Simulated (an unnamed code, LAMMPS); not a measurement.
# Forces and charges in glassy 72SiO2-17Al2O3-6BaO-6ZnO (mol %) (116 atoms), part 2 of 2

Wanted: forces, charges and levels of glassy 72SiO2-17Al2O3-6BaO-6ZnO (mol %) (116 atoms).

unnamed code; Kohn-Sham DFT, PBE, PAW (set soft_2), plane waves.

The cell: 26 Si, 12 Al, 2 Ba, 2 Zn and 74 O. The quench rate of 50 K/ps is many orders above laboratory rates. The network of bonds at the start is that of the classical potential that made the cell. Only the Γ point is sampled, in a cell whose shortest periodic width is 11 Å. The levels lack spin–orbit coupling.

So far. Step 3 (Plane-wave single point): Between -26 and -14 eV lie 149 more states.

**3. Plane-wave single point (continued)**

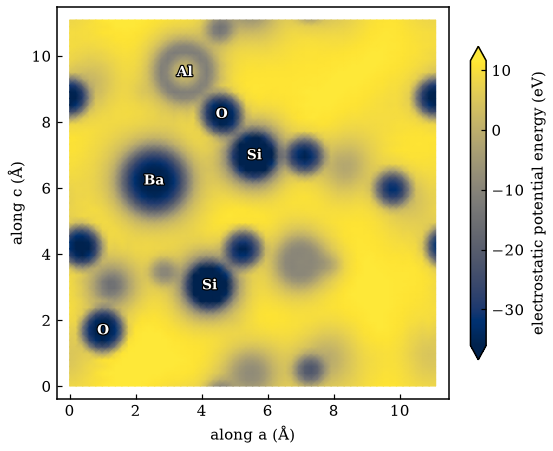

Electrostatic potential energy in the ac plane at fractional y = 0.150, with atoms of Si and Al and Ba and O within 0.2 Å of it. With pseudopotentials it is smooth inside the atoms' cores, unlike the true potential. The map starts off the cell's origin, so that atoms lie inside it.

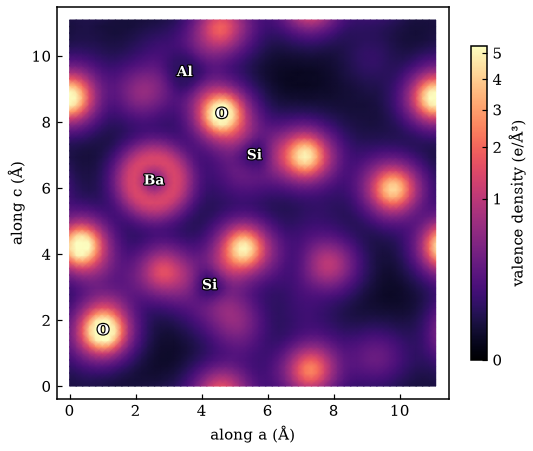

Valence density in the ac plane at fractional y = 0.150, with atoms of Si and Al and Ba and O within 0.2 Å of it. It is the smooth field of the valence electrons, not physical close to the nuclei. The map starts off the cell's origin, so that atoms lie inside it. The colour scale is stretched toward low values.

Mean Löwdin charges: Al +1.35, Ba +1.92, O -0.83, Si +1.75, Zn +1.53 e (they miss 1.2 % of the electrons, so they add up to more than the cell's charge).

**4. Structure statistics**

Bonds and neighbours are counted at the geometry of the runs.

Density 3.22 g/cm³, 11.75 Å³ an atom.

Pair distribution functions g(r), in bins of 0.2 Å:

| r (Å) | total | O-O | O-Si | O-Al | O-Ba | O-Zn | Si-Si |
| --- | --- | --- | --- | --- | --- | --- | --- |
| 1.50 | 1.52 | 0.00 | 5.30 | 0.00 | 0.00 | 0.00 | 0.00 |
| 1.70 | 2.62 | 0.00 | 5.98 | 6.88 | 0.00 | 0.00 | 0.00 |
| 1.90 | 0.42 | 0.00 | 0.00 | 2.25 | 0.00 | 5.85 | 0.00 |
| 2.10 | 0.11 | 0.00 | 0.00 | 0.73 | 0.00 | 0.78 | 0.00 |
| 2.30 | 0.01 | 0.04 | 0.00 | 0.00 | 0.00 | 0.00 | 0.00 |
| 2.50 | 1.05 | 2.51 | 0.00 | 0.00 | 0.00 | 1.15 | 0.00 |
| 2.70 | 1.40 | 3.16 | 0.08 | 0.25 | 1.50 | 0.51 | 0.00 |
| 2.90 | 1.12 | 1.54 | 0.50 | 0.36 | 3.08 | 0.41 | 1.86 |
| 3.10 | 1.18 | 1.13 | 0.47 | 0.76 | 2.27 | 0.80 | 3.04 |
| 3.30 | 0.97 | 0.73 | 1.03 | 1.07 | 0.69 | 0.69 | 0.73 |
| 3.50 | 0.86 | 0.48 | 1.30 | 1.14 | 0.62 | 0.61 | 0.38 |
| 3.70 | 0.82 | 0.41 | 1.28 | 0.80 | 0.56 | 1.63 | 1.15 |
| 3.90 | 0.98 | 0.55 | 1.54 | 1.44 | 1.20 | 0.98 | 0.64 |
| 4.10 | 1.19 | 0.62 | 1.82 | 2.02 | 0.65 | 1.31 | 0.76 |
| 4.30 | 1.21 | 0.90 | 1.48 | 1.59 | 1.37 | 1.79 | 1.49 |
| 4.50 | 1.15 | 1.29 | 0.94 | 1.22 | 0.90 | 1.65 | 1.02 |
| 4.70 | 0.92 | 1.29 | 0.47 | 0.69 | 1.50 | 0.66 | 0.87 |
| 4.90 | 0.91 | 1.31 | 0.53 | 0.46 | 0.91 | 0.62 | 1.46 |
| 5.10 | 1.08 | 1.54 | 0.72 | 0.63 | 1.28 | 0.71 | 0.80 |
| 5.30 | 0.98 | 1.08 | 0.89 | 0.70 | 1.43 | 0.77 | 1.31 |

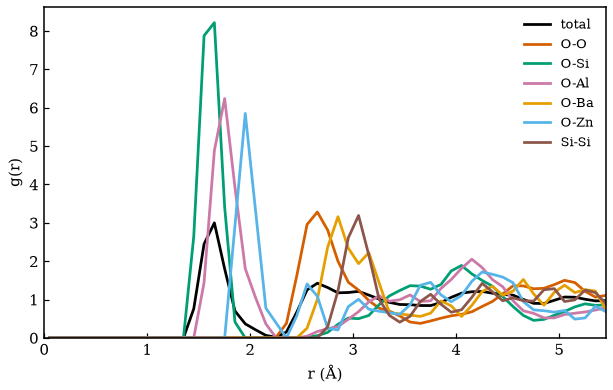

Pair distribution functions, lightly smoothed.

Bonds by pair of elements; cutoffs follow the first minimum of g(r), held within bounds set by covalent radii, and pairs that aren't listed don't count as bonded:

| pair A-B | cutoff (Å) | bonds | mean length (Å) | spread (Å) | shortest (Å) | B about A | A about B |
| --- | --- | --- | --- | --- | --- | --- | --- |
| O-Si | 2.12 | 104 | 1.61 | 0.058 | 1.50 | 1.41 | 4 |
| O-Al | 2.43 | 51 | 1.79 | 0.12 | 1.62 | 0.689 | 4.25 |
| O-Ba | 3.29 | 17 | 2.96 | 0.172 | 2.66 | 0.23 | 8.5 |
| O-Zn | 2.33 | 7 | 1.98 | 0.089 | 1.91 | 0.095 | 3.5 |

The cutoff for O-Ba falls short of the minimum of g(r), so counts run low and odd coordinations can be artefacts.

How many atoms have how many bonded neighbours:

| element | mean | 2 | 3 | 4 | 5 | 7 | 10 |
| --- | --- | --- | --- | --- | --- | --- | --- |
| Al | 4.25 | 0 | 0 | 9 | 3 | 0 | 0 |
| Ba | 8.5 | 0 | 0 | 0 | 0 | 1 | 1 |
| O | 2.42 | 44 | 29 | 1 | 0 | 0 | 0 |
| Si | 4 | 0 | 0 | 26 | 0 | 0 | 0 |
| Zn | 3.5 | 0 | 1 | 1 | 0 | 0 | 0 |

Bond angles, per cent of each kind in bins of 5°:

| angle (°) | O-Si-O | O-Al-O | Al-O-Si | Si-O-Si | Ba-O-Si |
| --- | --- | --- | --- | --- | --- |
| 70–75 | 0.0 | 0.0 | 0.0 | 0.0 | 4.2 |
| 75–80 | 0.0 | 2.4 | 0.0 | 0.0 | 0.0 |
| 80–85 | 0.0 | 4.8 | 0.0 | 0.0 | 8.3 |
| 85–90 | 0.0 | 3.6 | 0.0 | 0.0 | 0.0 |
| 90–95 | 1.3 | 8.3 | 0.0 | 0.0 | 20.8 |
| 95–100 | 9.0 | 11.9 | 0.0 | 0.0 | 8.3 |
| 100–105 | 20.5 | 17.9 | 0.0 | 0.0 | 29.2 |
| 105–110 | 28.2 | 11.9 | 2.2 | 0.0 | 12.5 |
| 110–115 | 19.9 | 14.3 | 4.3 | 0.0 | 4.2 |
| 115–120 | 12.2 | 3.6 | 17.4 | 9.1 | 8.3 |
| 120–125 | 4.5 | 7.1 | 10.9 | 6.1 | 0.0 |
| 125–130 | 3.2 | 5.9 | 6.5 | 3.0 | 0.0 |
| 130–135 | 1.3 | 4.8 | 4.3 | 9.1 | 4.2 |
| 135–140 | 0.0 | 0.0 | 8.7 | 15.2 | 0.0 |
| 140–145 | 0.0 | 1.2 | 17.4 | 12.1 | 0.0 |
| 145–150 | 0.0 | 0.0 | 4.3 | 9.1 | 0.0 |
| 150–155 | 0.0 | 0.0 | 2.2 | 9.1 | 0.0 |
| 155–160 | 0.0 | 0.0 | 4.3 | 3.0 | 0.0 |
| 160–165 | 0.0 | 0.0 | 6.5 | 12.1 | 0.0 |
| 165–170 | 0.0 | 2.4 | 4.3 | 3.0 | 0.0 |
| 170–175 | 0.0 | 0.0 | 6.5 | 9.1 | 0.0 |

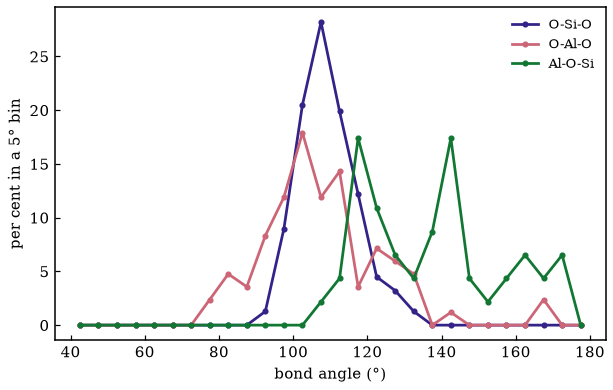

Distributions of the most common bond angles.

Bond angles (no mean is given where the spread exceeds 20°):

| angle | count | mean (°) | spread (°) |
| --- | --- | --- | --- |
| O-Si-O | 156 | 109 | 7.7 |
| O-Al-O | 84 | 108 | 16.7 |
| Al-O-Si | 46 | 137 | 18.4 |
| Si-O-Si | 33 | 144 | 15.8 |
| Ba-O-Si | 24 | 101 | 12.2 |

Oxygen atoms by the number of network formers (Si, P, Ge, B, Al, As, Ga) bound to them:

| network formers bound to O | O atoms | per cent |
| --- | --- | --- |
| 0 | 0 | 0 |
| 1 | 3 | 4.1 |
| 2 | 61 | 82.4 |
| 3 | 10 | 13.5 |

Network units: each former by its oxygen neighbours and how many of them bridge to another former:

| former | O neighbours | bridging O | atoms |
| --- | --- | --- | --- |
| Si | 4 | 3 | 3 |
| Si | 4 | 4 | 23 |
| Al | 4 | 4 | 9 |
| Al | 5 | 5 | 3 |

Bond length by coordination (bonds to H left out):

| element | coordination | atoms | mean bond length (Å) |
| --- | --- | --- | --- |
| Al | 4 | 9 | 1.75 |
| Al | 5 | 3 | 1.89 |
| Ba | 7 | 1 | 3.00 |
| Ba | 10 | 1 | 2.94 |
| O | 2 | 44 | 1.64 |
| O | 3 | 29 | 1.96 |
| O | 4 | 1 | 2.15 |
| Zn | 3 | 1 | 1.93 |
| Zn | 4 | 1 | 2.02 |

Rings of the network by King's shortest-path rule, up to 12 atoms, one path for each pair of neighbours; H, halogens, alkali and alkaline-earth atoms are left out, and the last column divides by all other atoms, bonded or not:

| ring size (atoms) | rings | per network atom |
| --- | --- | --- |
| 4 | 2 | 0.018 |
| 6 | 7 | 0.061 |
| 8 | 13 | 0.114 |
| 10 | 28 | 0.246 |
| 12 | 40 | 0.351 |

For some of the pairs, g(r) has its first main peak near 2.6 Å (O-O), 1.6 Å (O-Si), 1.7 Å (O-Al), 2.8 Å (O-Ba), 1.9 Å (O-Zn) and 3.0 Å (Si-Si). The O-Si-O angle averages 109° with a spread of 8°. Counting bonds to Si and Al alone, not to Zn, 82 % of the oxygens join two of these atoms and 4 % one; 14 % join three. The commonest Si unit has 4 oxygens, 4 of them shared with other formers (23 of 26 atoms). Rings of 12 atoms are the most common (44 % of those counted); sizes run from 4 to 12, where the search stops.

A closer look about O98, whose charge lies farthest from its element's mean: 15 atoms, nearest first, numbered in the order of the input, with positions taken from that point.

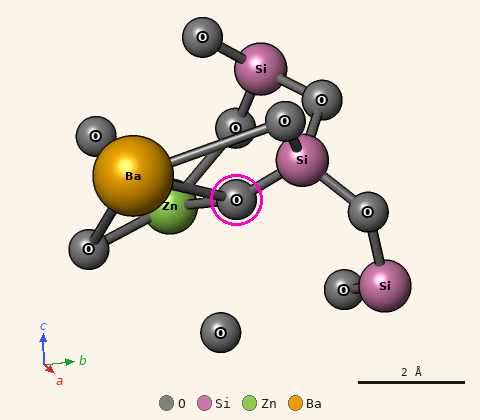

The atoms of the table, within 3.4 Å (arrows a, b, c point along x, y, z); some may hide others; the central atom is ringed.

| atom | x | y | z | distance (Å) | bonds | Löwdin charge (e) | Fx | Fy | Fz (eV/Å) |
| --- | --- | --- | --- | --- | --- | --- | --- | --- | --- |
| O98 | 0.00 | 0.00 | 0.00 | 0.00 | 3 | -1.00 | 0.43 | -1.67 | -0.17 |
| Si15 | 0.70 | 1.14 | 0.85 | 1.58 | 4 | 1.72 | -2.85 | 1.16 | -0.59 |
| Zn41 | -1.66 | -0.90 | -0.48 | 1.94 | 4 | 1.53 | 0.62 | 0.42 | -0.30 |
| O54 | -0.62 | 1.88 | 1.63 | 2.57 | 2 | -0.82 | 1.81 | 1.03 | 0.18 |
| O65 | 1.33 | 2.25 | -0.11 | 2.61 | 2 | -0.77 | 0.36 | 1.15 | -0.93 |
| O107 | 1.71 | 0.57 | 1.93 | 2.64 | 3 | -0.80 | -0.35 | -1.29 | 0.51 |
| Ba39 | 1.24 | -2.33 | 1.00 | 2.82 | 10 | 1.91 | -0.22 | 0.28 | -0.31 |
| O94 | -2.66 | 0.68 | 0.66 | 2.83 | 3 | -0.82 | -1.38 | -1.44 | -3.45 |
| Si5 | -1.92 | 1.02 | 1.99 | 2.95 | 4 | 1.72 | 0.53 | 0.66 | 2.89 |
| O60 | -0.97 | -2.68 | -0.99 | 3.02 | 4 | -0.92 | -0.55 | 0.83 | 1.81 |
| O116 | -0.51 | 2.20 | -2.11 | 3.09 | 2 | -0.79 | -1.02 | 0.18 | -0.72 |
| O95 | -1.40 | -0.24 | 2.86 | 3.20 | 2 | -0.79 | 0.70 | -0.87 | 0.35 |
| Si19 | 0.99 | 2.62 | -1.69 | 3.27 | 4 | 1.75 | -0.15 | -0.27 | 1.84 |
| O105 | -1.43 | -0.02 | -2.99 | 3.31 | 2 | -0.86 | 0.68 | -0.32 | 0.27 |
| O51 | -2.62 | -2.07 | 0.76 | 3.42 | 3 | -0.95 | 0.89 | -0.41 | 0.18 |

The column of bonds counts only the pairs O-Si within 2.12 Å, O-Al within 2.43 Å, O-Ba within 3.29 Å, O-Zn within 2.33 Å; other neighbours, such as metal atoms beside each other in a compound, aren't counted, and periodic images can show an atom twice.

**5. What came out**

```yaml
free_energy_per_atom: -720.9118 eV/atom
pressure: 11.37 GPa
r_m_s_force_component: 1.329 eV/Å
spacing_of_highest_filled_and_lowest_empty_level: 3.536 eV
wall_time_of_the_1_dft_run: 8.4 s
```

Between filled and empty levels lie 3.54 eV (at Γ alone); a semilocal functional tends to put such gaps too low. In a disordered cell it changes from sample to sample, and tail or defect levels can set it.

**Limits.** The force components of 1.3 eV/Å r.m.s. hold both thermal displacement and the mismatch between the potential that made the cell and DFT. The stress is far from hydrostatic: its diagonal is 12.3, 8.4, 13.4 GPa, compression counted positive. The pressure of 11 GPa is that of one thermal frame, in which the classical model's bond lengths enter as well as the volume, without the kinetic term.

Measured cost of this study's runs, whether or not they are used above (BaAl6ZnSi13O37, 116 atoms), on shared hosts:

| program | run | level | k-mesh | cutoff | hardware | wall time |
| --- | --- | --- | --- | --- | --- | --- |
| unnamed code | SCF and DOS | PBE | 1×1×1 | 420 eV | 8 threads of Intel Xeon Platinum 8488C (Sapphire Rapids) | 8.4 s |

[Logs are printed without paths, hosts, clocks, repeated set-up lines and the standing remarks that a program may print on its own settings, such as how far it seeks lower states.]

[Hosts, paths, dates, database ids (printed as entryN), source tags and the programs' standing remarks are cut or masked in the printed files.]
